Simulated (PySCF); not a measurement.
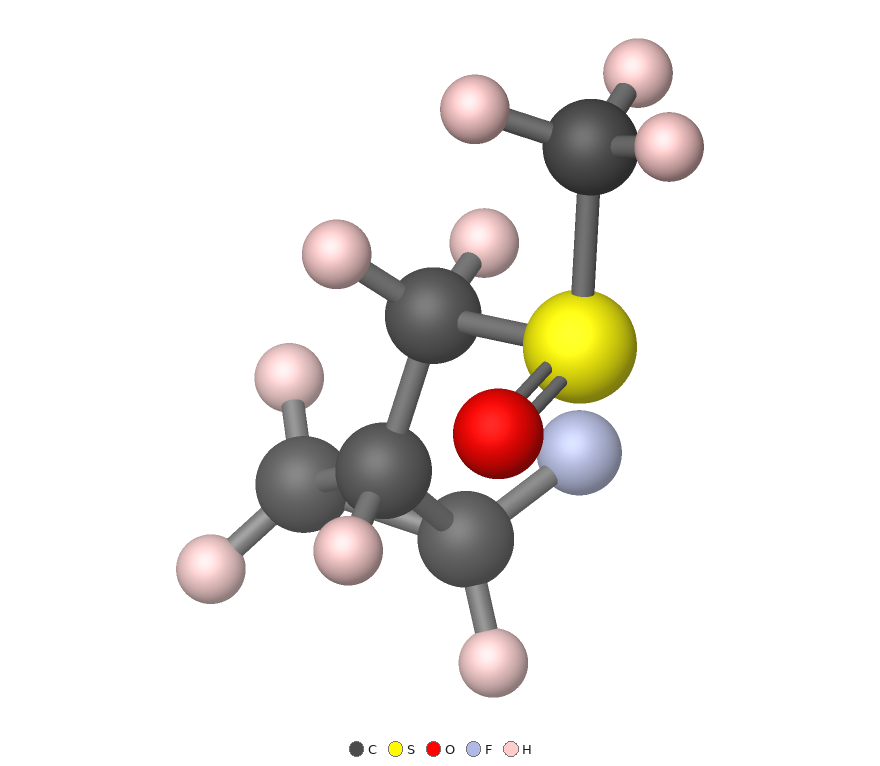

A ball-and-stick model of a molecule.

The computed structure is the end point of a PBE0-D3(BJ)/def2-SVP optimisation. No frequency run is at hand to confirm it as a minimum.

> Count the atoms of each element.

C₅H₉FOS, 17 atoms: 5 carbon, 9 hydrogen, 1 fluorine, 1 oxygen and 1 sulfur.

> Name some functional groups or characteristic bonds that it holds.

Among them: sulfoxide, C–F bond.

The parts below concern this one geometry. Atoms keep their numbers from picture to picture.

## Shape

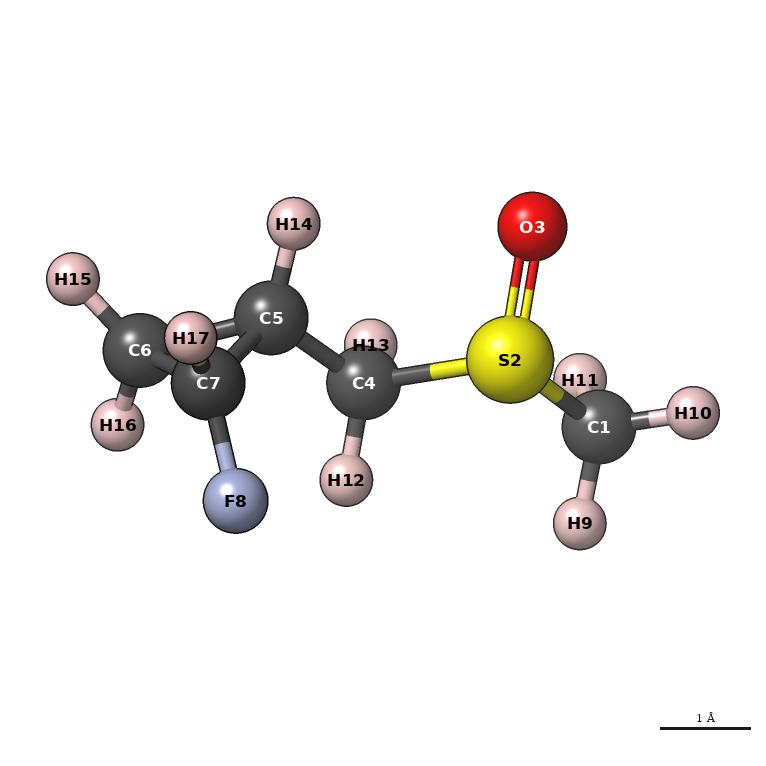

No frequency run is at hand to confirm it as a minimum.

Give the bond lengths. Leave out bonds to hydrogen.

```json
{"bond": "C1–S2", "length (Å)": "1.812", "order": "single"}
{"bond": "S2–O3", "length (Å)": "1.504", "order": "double"}
{"bond": "S2–C4", "length (Å)": "1.833", "order": "single"}
{"bond": "C4–C5", "length (Å)": "1.498", "order": "single"}
{"bond": "C5–C6", "length (Å)": "1.512", "order": "single"}
{"bond": "C5–C7", "length (Å)": "1.493", "order": "single"}
{"bond": "C6–C7", "length (Å)": "1.487", "order": "single"}
{"bond": "C7–F8", "length (Å)": "1.360", "order": "single"}
```

## NMR shielding

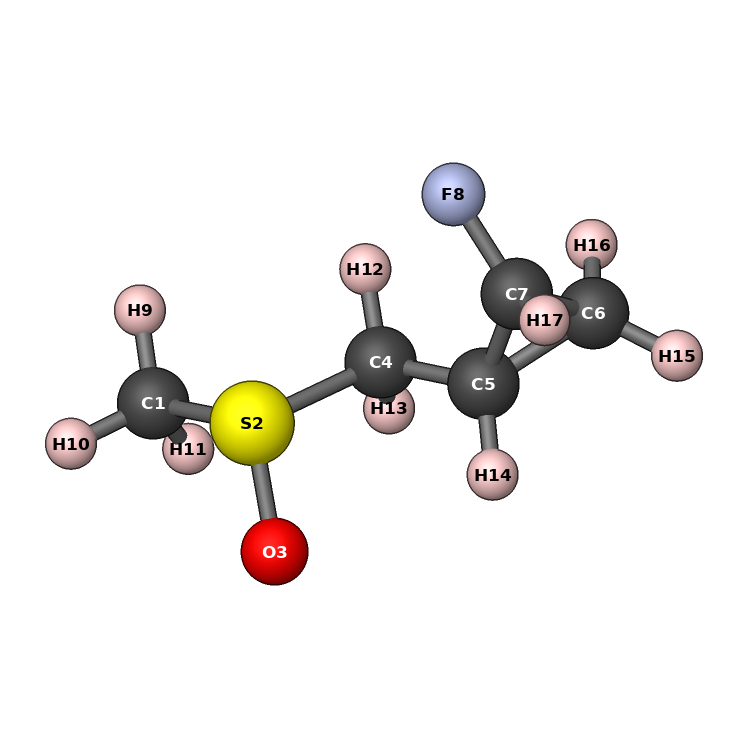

No frequency run is at hand to confirm it as a minimum. Properties computed with GIAO PBE0/pcSseg-1 NMR shielding, non-relativistic, IEF-PCM chloroform (PySCF 2.14.0). Principal shieldings σ11 ≤ σ22 ≤ σ33, span Ω = σ33 − σ11, skew κ = 3(σiso − σ22)/Ω.

> Which C atom has the most anisotropic shielding?

C7, with a span of 131 ppm.

Give the shielding tensors of the C atoms.

```json
{"atom": "C1", "σ11": "112.4", "σ22": "128.3", "σ33": "183.9", "σiso": "141.5", "Ω": "71.5", "κ": "0.55"}
{"atom": "C4", "σ11": "98.7", "σ22": "109.1", "σ33": "171.1", "σiso": "126.3", "Ω": "72.4", "κ": "0.71"}
{"atom": "C5", "σ11": "144.5", "σ22": "166.3", "σ33": "206.9", "σiso": "172.6", "Ω": "62.5", "κ": "0.30"}
{"atom": "C6", "σ11": "147.5", "σ22": "164.0", "σ33": "203.8", "σiso": "171.8", "Ω": "56.3", "κ": "0.41"}
{"atom": "C7", "σ11": "60.3", "σ22": "85.2", "σ33": "191.6", "σiso": "112.4", "Ω": "131.2", "κ": "0.62"}
```

Shieldings and span in ppm.

## Dipole moment

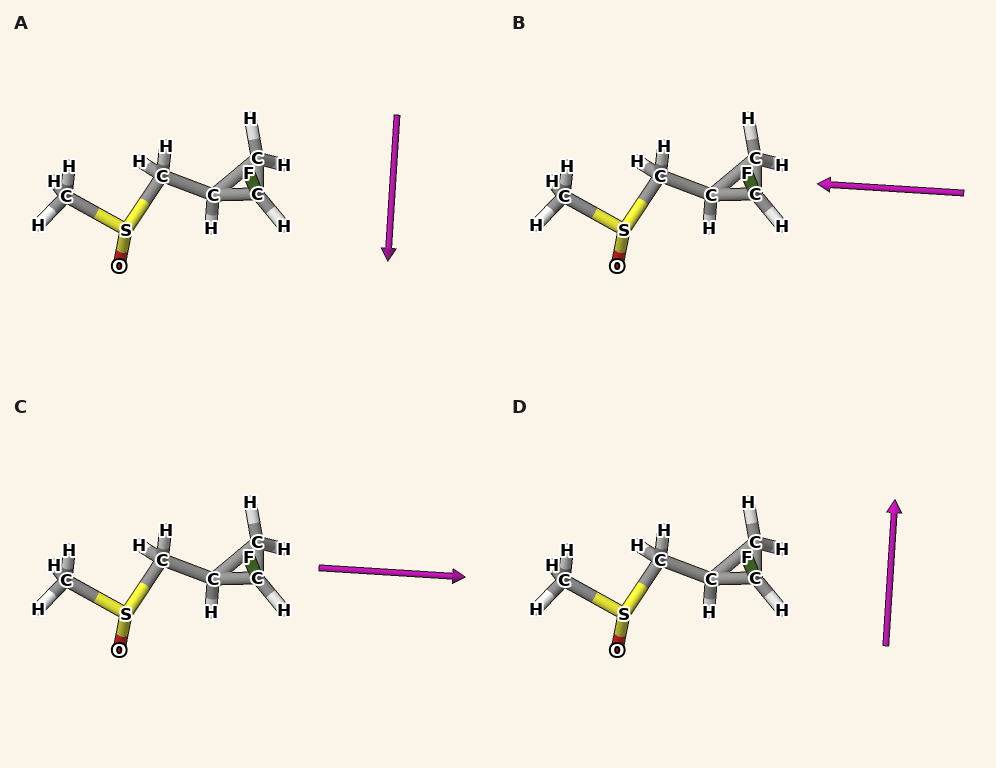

The same molecule four times, each with an arrow. No frequency run is at hand to confirm it as a minimum. Method: CAM-B3LYP/def2-SVPD, gas phase (PySCF 2.14.0).

> Which arrow points along the dipole moment, from the negative to the positive end?

D. The dipole moment is 3.25 D.

## Ring current

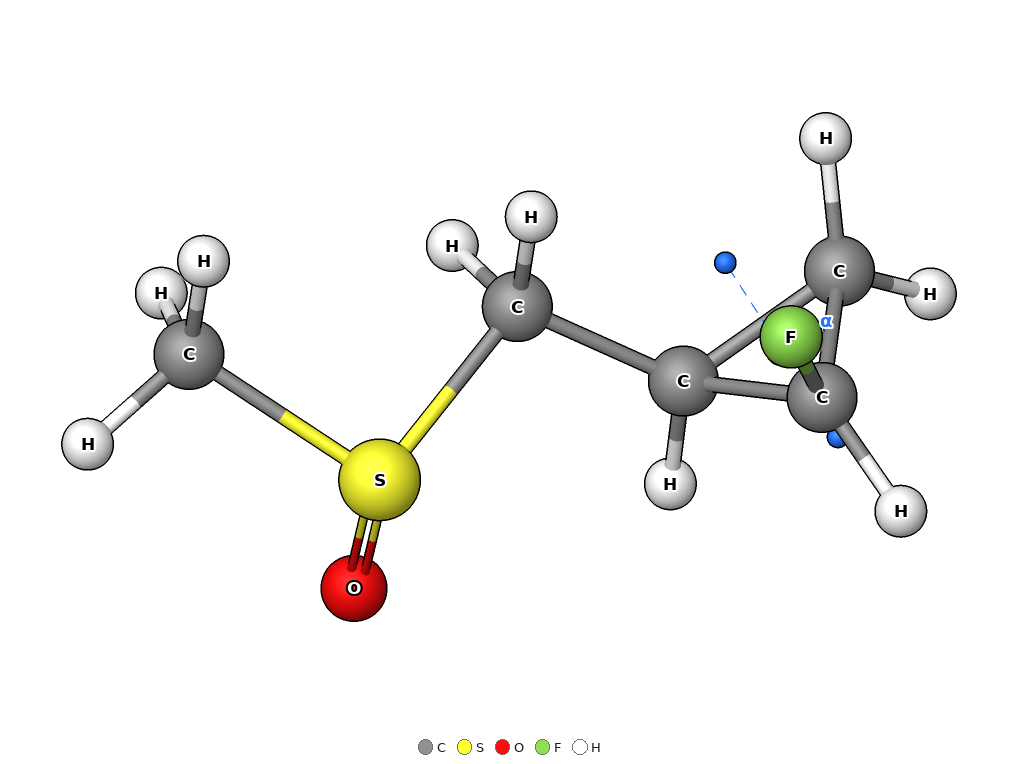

The small points mark where nucleus-independent chemical shifts (NICS) were computed: at the centre of each lettered ring and 1 Å above and below it. No frequency run is at hand to confirm it as a minimum. Method: GIAO PBE0/pcSseg-1 NMR shielding, non-relativistic, IEF-PCM tetrahydrofuran (PySCF 2.14.0).

Give NICS(0), NICS(1) and the out-of-plane component NICS(1)zz for each ring (means of the two sides).

| ring | members | NICS(0) | NICS(1) | NICS(1)zz |
| --- | --- | --- | --- | --- |
| α | C3 | −38.6 | −7.9 | −18.4 |

Values in ppm.

## Quadrupole coupling

No frequency run is at hand to confirm it as a minimum. Electric field gradients from the ground-state density, PBE0/pcSseg-1 in chloroform (IEF-PCM) (PySCF 2.14.0), non-relativistic apart from any core potentials.

Give the largest field-gradient component, the quadrupole coupling constant and the asymmetry for 33S at S2 (Q = −67.81 mb), 17O at O3 (Q = −25.6 mb).

```tsv
atom	V_zz (a.u.)	e²qQ/h (MHz)	η
S2	−2.095	33.4	0.16
O3	1.896	−11.40	0.33
```

Wall time of the runs with 17 atoms in the input: PBE0/pcSseg-1 NMR shielding (2 runs), 38 to 39 s each; PBE0-D3(BJ)/def2-SVP geometry optimisation, 81 s; TDDFT CAM-B3LYP/def2-SVPD, 87 s. They ran on one thread (processor not recorded). This isn't a like-for-like benchmark.
